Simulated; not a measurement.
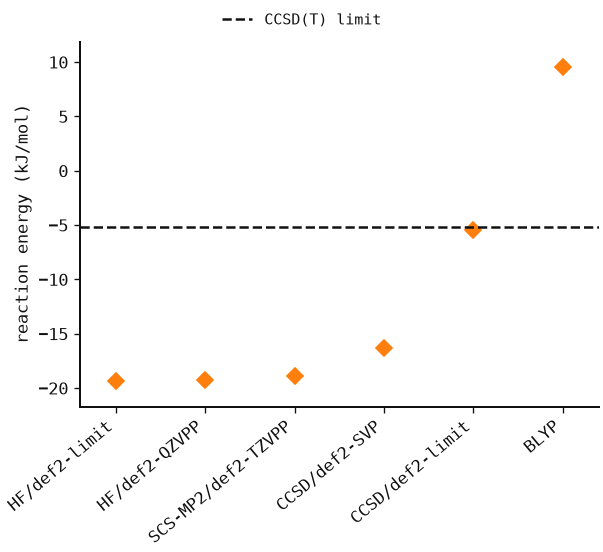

Electronic reaction energy of GeSiH₄F₂ (F[SiH](F)[GeH3]) + GeNH₄F ([NH2][GeH2][F]) → Ge₂NH₆F ([F][GeH2][NH][GeH3]) + SiH₂F₂ (F[SiH2]F) (SMILES in brackets) at several levels (functionals in def2-TZVPP unless a basis is named), isolated molecules at PBE0-D4 triple-zeta geometries, minima by their frequencies, no zero-point or thermal terms. The line is frozen-core CCSD(T) at the basis limit (MP2 extrapolated from triple and quadruple zeta, plus CCSD(T) less MP2 in a smaller set). The distance of SCS-MP2/def2-TZVPP and CCSD/def2-SVP to the limit includes basis error. The limit lies 4.4 kJ/mol from CCSD(T)/def2-TZVPP, so the line itself is uncertain by a part of that.

> Which level comes closest to the line (CCSD(T) limit), and which misses most?

Closest CCSD/def2-limit (−5.5 kJ/mol), against −5.2 kJ/mol; farthest BLYP (9.6 kJ/mol).

> Give the values.

```
             level  kJ/mol  less CCSD(T) limit
     HF/def2-limit   −19.4               −14.2
     HF/def2-QZVPP   −19.3               −14.1
SCS-MP2/def2-TZVPP   −18.8               −13.7
     CCSD/def2-SVP   −16.4               −11.2
   CCSD/def2-limit    −5.5                −0.3
              BLYP     9.6                14.7
     CCSD(T) limit    −5.2                 0.0
```

Known limits of this run: no scalar relativity up to krypton; outer-core shells are correlated without core-valence functions, which makes the correlated values less sure; one conformer of each flexible molecule.
